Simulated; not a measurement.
Run report: B³⁺, atomic calculation

- system: B³⁺ (Z = 5, 2 electrons) in the configuration 1s2.
- method: Dirac Kohn-Sham, PBE, spin-unpolarised, spherical densities, finite nucleus (the in-house radial solver)

## Input
```
Z 5
configuration [He] 2s0 2p0
relativity Dirac
functional pbe,pbe
spin unpolarised
j_filling energy
nucleus finite rms 2.406 fm
c 137.035999084
```

Energies in input and log are in hartree, lengths in bohr (the nuclear radius in fm).

Hardware: 1 CPU thread, shared host.

## The program's output
```
1s1/2   1   2.0000          -8.50309535
2s1/2   1   0.0000          -1.53836775
2p1/2   1   0.0000          -1.35442087
2p3/2   1   0.0000          -1.35405047
Etot -21.98898989420901
Ekin 21.95790315812546
Encl -46.84068537866965
Eh 5.782194868892301
Exc -2.8884025425571225
err 6.366769620619751e-10
it 13
```

## Orbitals

```tsv
orbital	occupation	energy (eV)	⟨r⟩ (bohr)	outer maximum (bohr)
1s	2	−231.381	0.3264	0.210
```

## Slater integrals of the outer shells (hartree)

| integral | value |
| --- | --- |
| F0(1s1/2,1s1/2) | 2.8911 |

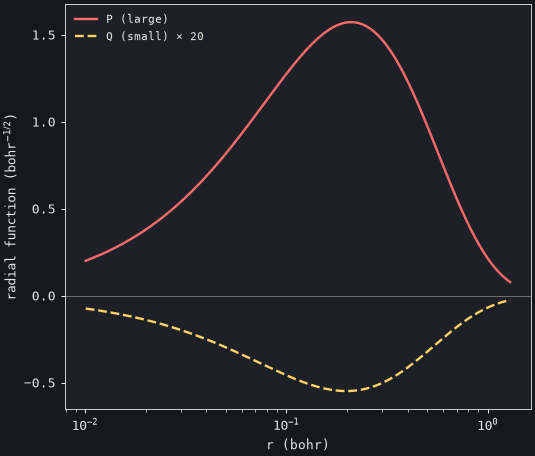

*The large and small radial components of the 1s1/2 spinor.*

The spinor has κ = −1: the large component has l = 0 and 0 radial nodes, the small one has l = 1. The small component carries 0.029 % of the norm; ⟨r⟩ = 0.326 bohr and the eigenvalue is −231.4 eV.

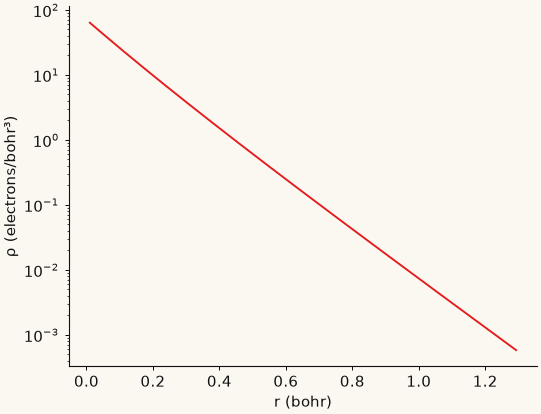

*The electron density ρ(r) on a logarithmic scale.*

The density falls from 64 electrons/bohr³ at the inner end (r = 0.010 bohr) to 0.001 at r = 1.23 bohr, a common measure of the size of an atom or ion. The highest occupied orbital, 1s (⟨r⟩ = 0.326 bohr, −231.4 eV), is also the most diffuse and sets the fall-off far out: over the last part drawn ln ρ falls by 8.7 per bohr, against 2√(−2ε) = 8.2 for the pure exponential.

## Key numbers

- outcome: converged
- total energy: −21.988990 hartree
- kinetic energy: 21.957903 hartree
- electron–nucleus energy: −46.840685 hartree
- Hartree energy: 5.782195 hartree
- exchange–correlation energy: −2.888403 hartree
- radius at density 0.001 e/bohr³: 1.23 bohr
- SCF iterations: 13

Time and hardware: the run behind this took 0.04 s on one thread (processor not recorded).
